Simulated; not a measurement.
GaBiH2 (slab)

```
CELL_PARAMETERS angstrom
4.53728 0.00000 0.00000
-2.26864 3.92940 0.00000
0.00000 0.00000 25.85824
ATOMIC_POSITIONS crystal
Ga 0.33333 0.66667 0.27484
Bi 0.66667 0.33333 0.24330
H 0.33333 0.66667 0.33564
H 0.66667 0.33333 0.17403
Ga 0.00000 0.00000 0.53701
Bi 0.33333 0.66667 0.50547
H 0.00000 0.00000 0.59781
H 0.33333 0.66667 0.43619
```

Theory: DFT PBE+D3(BJ), scalar-relativistic, plane waves, PAW.

Core electrons are frozen (PAW), and the valence fields are smoothed inside the atomic spheres.

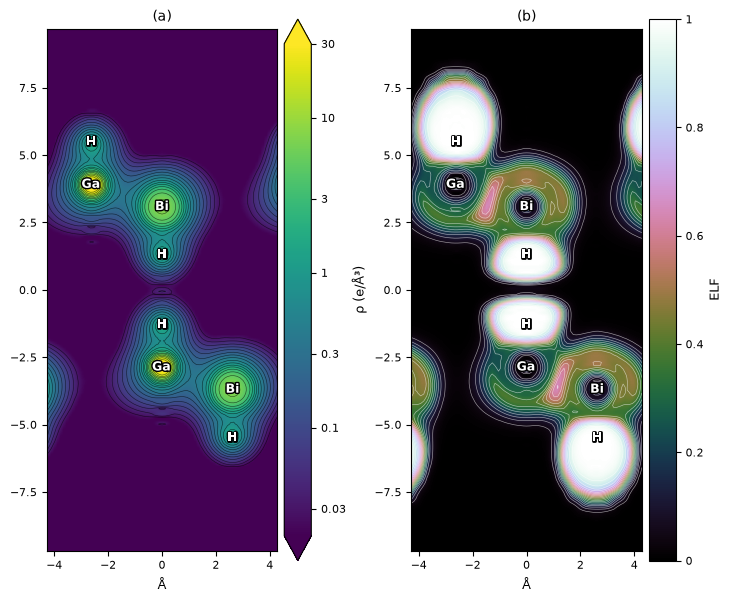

Figure 1. (a) valence electron density; (b) electron localisation function on the (110) plane of the calculation cell, a cut from vacuum to vacuum.

> Interpret the plot.

Atoms in the plane: Ga, Bi and H. Ga–H (1.57 Å): ρ at the midpoint is about 0.91 e/Å³; the ELF climbs to about 1 towards the hydrogen. Bi–H (1.79 Å): ρ at the midpoint is about 1.1 e/Å³; the ELF climbs to about 1 towards the hydrogen. Ga–Bi (2.74 Å): the density is about 0.38 e/Å³ at the midpoint; the ELF peaks at about 0.65 between the atoms. The density dies away to nearly zero in the vacuum.

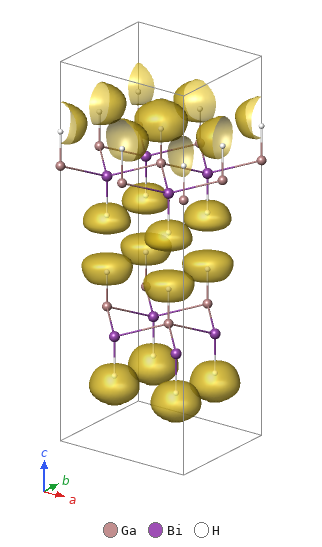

Figure 2. Isosurface of the ELF at 0.8 (yellow), seen slightly off an axis. Core shells and regions of very low density are left out. Sticks mark near contacts.

> Identify the bonds, lone pairs and shells in this picture.

The ELF exceeds this value in four regions around hydrogen nuclei, counted in one cell of 8 atoms. Counts are for one cell; the picture repeats the cell along the surface.

Cost: the PBE+D3(BJ) single point behind this (8 atoms in its input) took 13 s on one thread of Arm Neoverse V2, with a peak memory of 0.55 GiB. The command was `dft run input.yaml --threads 1 --pin off --max-ram 3072MiB --backend cpu --events-out ev --progress --plain --runs-dir out`. The host was shared with other jobs. The program was a development build.
